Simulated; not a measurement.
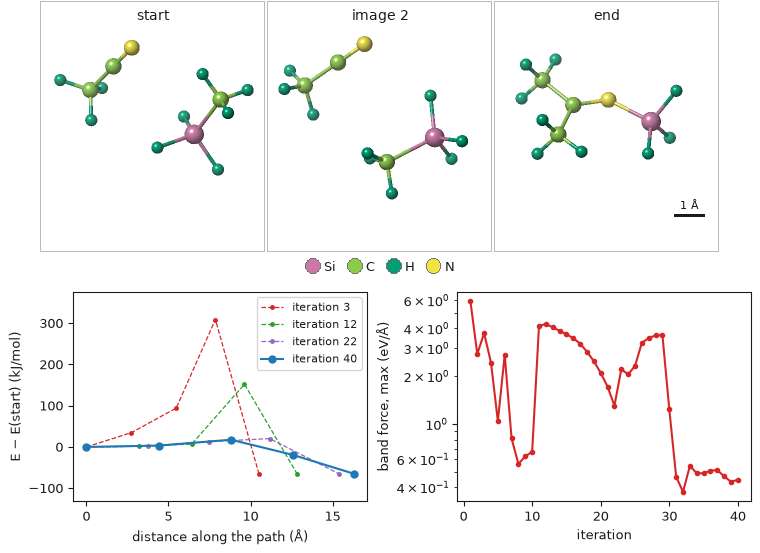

A search for the minimum-energy path of C3H9NSi, made up of CH₆Si and C₂H₃N by the nudged elastic band. Images are numbered from 0 (start) to 4 (end). The plot follows the band through its iterations. The picture is a ball-and-stick view, seen at a tilt.

All numbers below come from an electronic-structure code, RKS PBE0-D4/def2-SVP. Set-up: 3 movable images; climbing image.

### How did the profile develop, and is the result final?

The result isn't final. The band hadn't converged when the run stopped after 40 iterations. The largest component of the band force went from 5.9 to 0.45 eV/Å. The barrier read from it is provisional: over the last two iterations the highest image moved from 19.0 kJ/mol to 17.5 kJ/mol. The largest force component is 1.03 eV/Å at the start and 0.29 eV/Å at the end; unless such forces sit on atoms held in place, that end is no minimum, and the barrier measured from it can be far off. The first iteration put the highest image at 557.0 kJ/mol. The highest point, image 2, lies 17.5 kJ/mol above the start and 82.4 kJ/mol above the end; the end is at −64.9 kJ/mol relative to the start.

Limits of the set-up: the start holds two separate molecules, 2.7 Å apart at their closest, whose relative position is a soft coordinate.

Run time: the run behind this (14 atoms in its input) lasted 98 s of wall time on 8 threads of Intel Xeon Platinum 8488C. Launch command: `dft run in.yaml --threads 8 --pin off --events-out ev --progress --plain --max-ram 19148MiB`. The host was shared, and the program was a development build.
